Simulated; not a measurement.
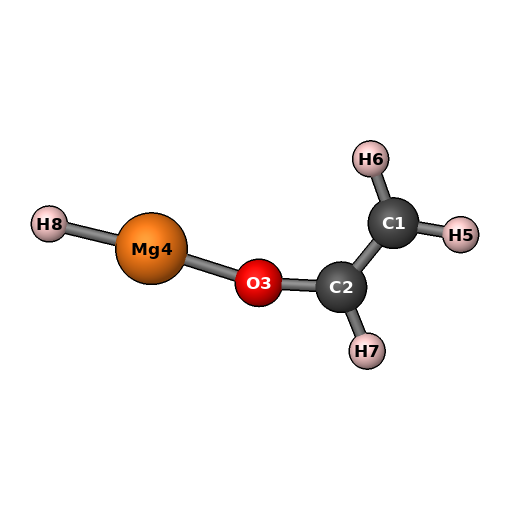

The questions are on Mulliken charges. Computed geometry: PBE-D4/def2-SVP optimisation. No frequency run is at hand to confirm it as a minimum. Properties computed with RKS PBE-D4/def2-SVP.

Which atom carries the highest charge (most positive or least negative)?

Mg4 (0.54 e).

And the lowest?

O3 (−0.53 e).

List the Mulliken charges.

```
atom  value (e)
  C1      −0.13
  C2       0.13
  O3      −0.53
 Mg4       0.54
  H5       0.02
  H6       0.01
  H7       0.00
  H8      −0.05
```

Mulliken values depend strongly on the basis set and can even reverse the polarity of a bond.

Run time: a run of the calculation behind this (8 atoms in its input) needed 43 s (wall time) on 2 threads of AMD EPYC 7571. The host was shared with other jobs. The program was a development build.
